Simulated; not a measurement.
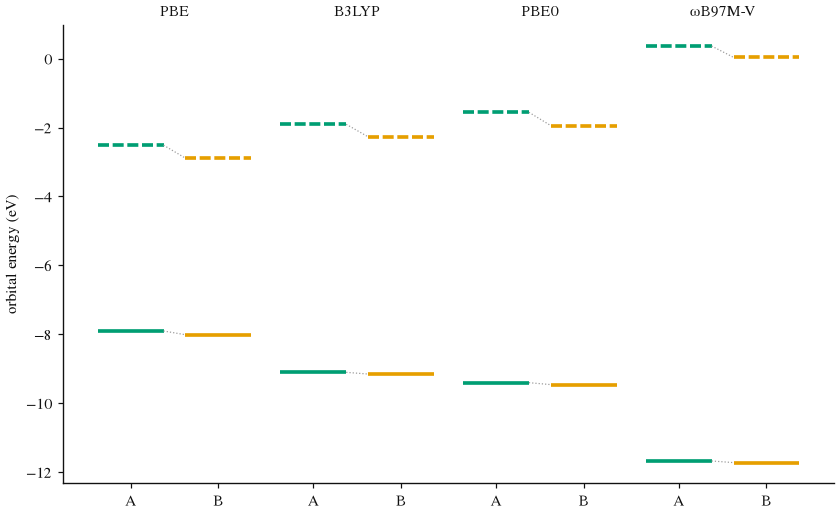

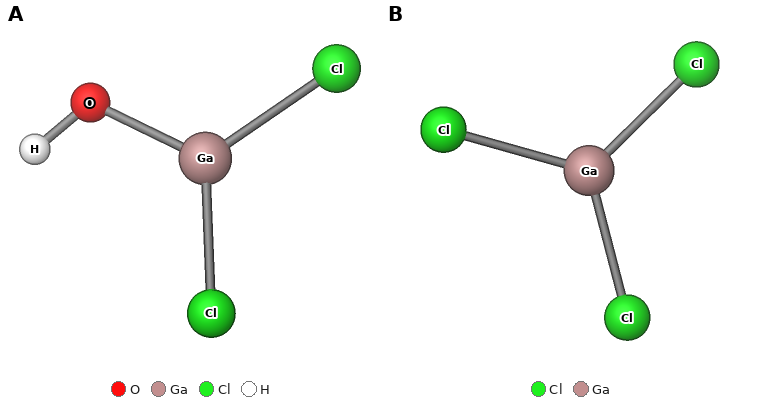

One change: A, GaHOCl₂ (SMILES [OH][Ga]([Cl])[Cl]), becomes B, GaCl₃ (SMILES [Cl][Ga]([Cl])[Cl]). OH on Ga is replaced by Cl. HOMO (solid) and LUMO (dashed) computed in def2-TZVPP at PBE0-D4/def2-TZVP geometries, both minima by their frequencies, gas phase. Empty levels above zero depend strongly on the basis.

**What does the change do to HOMO and LUMO?**

PBE: the HOMO falls by 0.11 eV, the LUMO falls by 0.38 eV, and the separation goes from 5.39 to 5.13 eV. B3LYP: the HOMO falls by 0.05 eV, the LUMO falls by 0.36 eV, and the separation goes from 7.20 to 6.89 eV. PBE0: the HOMO falls by 0.06 eV, the LUMO falls by 0.39 eV, and the separation goes from 7.85 to 7.52 eV. ωB97M-V: the HOMO falls by 0.05 eV, the LUMO falls by 0.33 eV, and the separation goes from 12.04 to 11.76 eV.

**Do the functionals agree on the effect?**

They agree on the direction for both levels; the HOMO shift lies between −0.11 and −0.05 eV and the LUMO shift between −0.39 and −0.33 eV, while the separations themselves differ by up to 6.7 eV between functionals.
